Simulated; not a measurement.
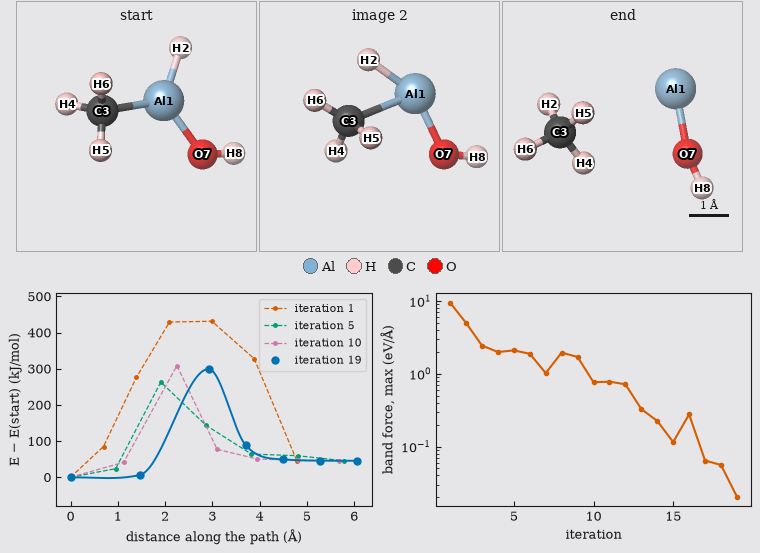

A search for the minimum-energy path of CH5AlO by the nudged elastic band. Images are numbered from 0 (start) to 6 (end). The plot follows the band through its iterations. Style: ball-and-stick. Shown at a tilt.

The calculation used RKS PBE-D4/def2-SVPD. Run with 5 movable images; climbing image; force threshold 0.05 eV/Å; iteration limit 60; starting path through a guess of the saddle point.

Q: Did the band converge, and can the barrier be trusted?

A: The result is final at these settings. The band converged in 19 iterations. The largest component of the band force went from 9.5 to 0.02 eV/Å. The climbing image converged on the top of the path. Its vibrational analysis gives one imaginary mode (1258i cm⁻¹), as a transition state must have. The first iteration put the highest image at 431.4 kJ/mol. The energy climbs by 299.4 kJ/mol to image 2 and then falls by 253.7 kJ/mol, so the end point sits at +45.7 kJ/mol.

Wall times: PBE-D4/def2-SVPD vibrational analysis, 32 s; PBE-D4/def2-SVPD path search (8 atoms), 1.8 min. They ran on 2 threads of Arm Neoverse V2. This isn't a like-for-like benchmark. The hosts were shared with other jobs. The program was a development build.
